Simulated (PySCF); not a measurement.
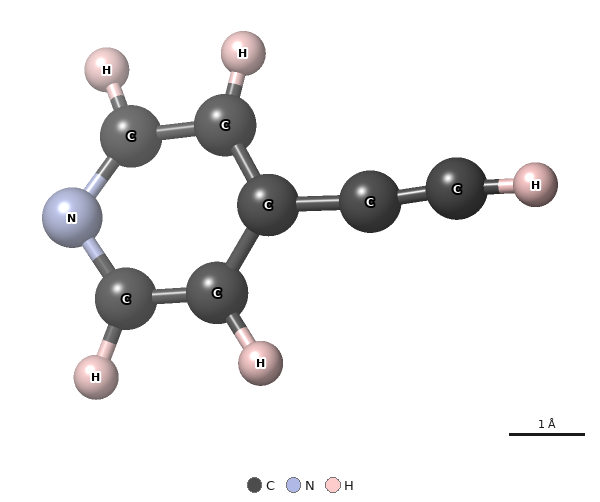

**Figure 1.** The input geometry (ball-and-stick view, seen at a tilt). Bond lengths as drawn: C–C 1.20 to 1.41 Å, C–H 1.00 to 1.18 Å and C–N 1.33 to 1.35 Å.

## C7H5N: NMR shielding calculation

C7H5N, SMILES C#Cc1ccncc1, computed with GIAO PBE0/pcSseg-1 NMR shielding, non-relativistic, gas phase (PySCF 2.14.0).

The geometry comes from this level: GFN2-xTB, MD frame at 9600 fs, 700 K. Figures and captions count atoms from 1; the log counts them from 0 in places.

Input
```
{"job": {"kind": "nmr", "xc": "PBE0", "basis": "pcSseg-1", "pop": false}, "charge": 0, "multiplicity": 1}
C      2.762893     0.940149    -1.027567
C      2.863917     0.154792    -0.123753
C      2.944737    -0.637766     1.025732
C      3.220983    -2.000922     1.004211
C      3.148641    -2.806700     2.019250
N      2.742246    -2.395301     3.217316
C      2.033078    -1.244349     3.134025
C      2.110840    -0.346840     2.119696
H      2.757765     1.592575    -1.910575
H      3.747695    -2.306907    -0.011812
H      3.570794    -3.825890     1.805471
H      1.361421    -0.901755     3.910223
H      1.605097     0.460206     2.429278
```

The first line tells a small driver script what to run in PySCF; the rest is the geometry in Å.

Launch command:
```bash
OMP_NUM_THREADS=1 python <driver script> task.json out
```

What the program printed
```
coarse grid: 11768 points
cycle   1  E = -323.8528176199  dE =  1.676e+00  |g| = 3.848e-01  |ddm| = 3.710e+00
cycle   2  E = -323.8573087922  dE = -4.491e-03  |g| = 3.792e-01  |ddm| = 9.792e-01
cycle   3  E = -323.8891686757  dE = -3.186e-02  |g| = 1.105e-01  |ddm| = 4.729e-01
cycle   4  E = -323.8915206356  dE = -2.352e-03  |g| = 4.610e-02  |ddm| = 1.446e-01
cycle   5  E = -323.8920325421  dE = -5.119e-04  |g| = 1.362e-02  |ddm| = 6.957e-02
cycle   6  E = -323.8920715503  dE = -3.901e-05  |g| = 5.365e-03  |ddm| = 1.525e-02
cycle   7  E = -323.8920776174  dE = -6.067e-06  |g| = 2.442e-03  |ddm| = 5.251e-03
final grid: 116312 points
cycle   8  E = -323.9393125629  dE = -2.469e-05  |g| = 6.652e-03  |ddm| = 4.725e-02
cycle   9  E = -323.9392935515  dE =  1.901e-05  |g| = 1.117e-02  |ddm| = 1.570e-02
cycle  10  E = -323.9393217694  dE = -2.822e-05  |g| = 2.492e-03  |ddm| = 9.844e-03
cycle  11  E = -323.9393234111  dE = -1.642e-06  |g| = 3.519e-04  |ddm| = 2.762e-03
cycle  12  E = -323.9393234387  dE = -2.761e-08  |g| = 1.216e-04  |ddm| = 5.293e-04
cycle  13  E = -323.9393234420  dE = -3.278e-09  |g| = 4.515e-05  |ddm| = 1.535e-04
cycle  14  E = -323.9393234424  dE = -4.140e-10  |g| = 1.904e-05  |ddm| = 6.304e-05
```

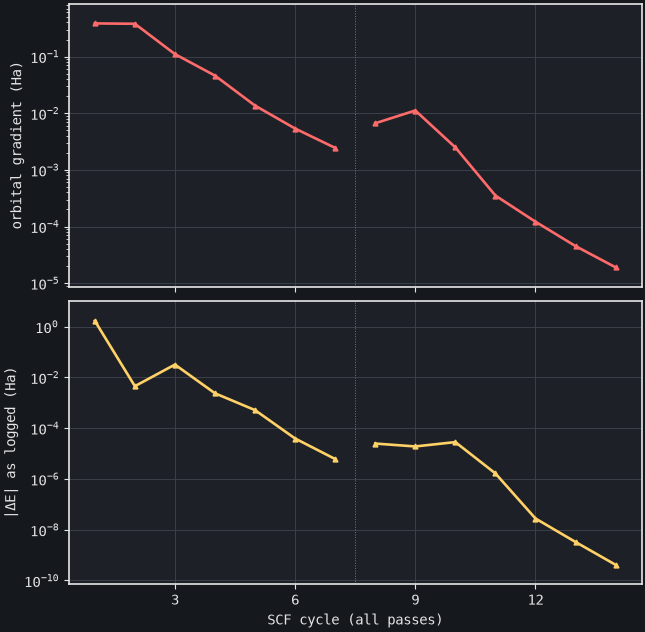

**Figure 2.** Convergence of the self-consistent field: orbital gradient and size of the energy change against the SCF cycle. The dotted line marks the change from a coarse to the final integration grid. The first 7 cycles use a coarse grid, the final grid takes over at cycle 8, and the field converges after 14 cycles in all.

```
converged SCF energy = -323.9393234424

GIAO shielding tensors (ppm)
atom      isotropic    diamagn.    paramagn.     s11        s22        s33       span
  0 C       87.688     261.811    -174.123     34.665     40.761    187.639    152.973
  1 C      100.766     257.638    -156.872     -4.857      6.626    300.529    305.386
  2 C       56.797     264.882    -208.085    -50.198     39.352    181.236    231.434
  3 C       54.451     258.009    -203.558    -53.321     59.353    157.320    210.641
  4 C       35.298     254.126    -218.828    -76.021     36.588    145.327    221.348
  5 N     -113.228     336.394    -449.622   -497.093   -151.718    309.127    806.219
  6 C       20.695     259.230    -238.535   -108.012     29.676    140.422    248.434
  7 C       51.409     254.460    -203.052    -69.518     48.379    175.365    244.883
  8 H       26.980      32.831      -5.851     23.204     24.059     33.678     10.474
  9 H       23.293      28.602      -5.309     18.949     22.652     28.277      9.328
 10 H       22.037      25.486      -3.450     18.040     21.350     26.720      8.680
 11 H       22.581      31.327      -8.746     19.300     20.684     27.759      8.459
 12 H       25.384      38.858     -13.474     22.148     22.612     31.391      9.242
```

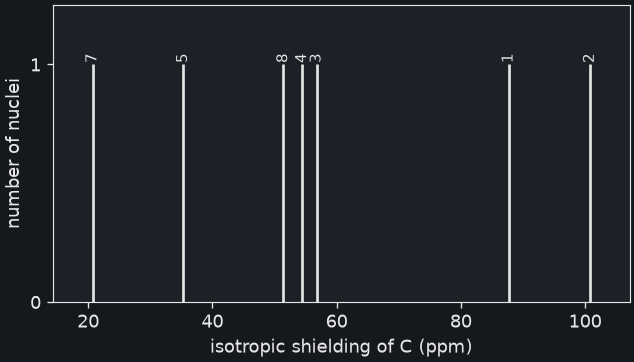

**Figure 3.** Isotropic shieldings of the carbon nuclei in this fixed geometry, labelled by atom number; shielding grows to the right, so chemical shift grows to the left. The least shielded is C7 (20.7 ppm), the most shielded C2 (100.8 ppm).

Summary

- outcome: converged
- total energy: −323.939323 hartree
- HOMO: −7.33 eV
- LUMO: −2.08 eV
- dipole moment: 2.20 D
- isotropic shielding, C: 20.7 to 100.8 ppm
- isotropic shielding, N: −113.2 ppm
- isotropic shielding, H: 22.0 to 27.0 ppm
- hardware: 1 CPU thread, shared host
- wall time: 28 s
- peak memory: 0.79 GiB

Hardware used: one thread of Arm Neoverse N1. The machine was shared with other jobs.
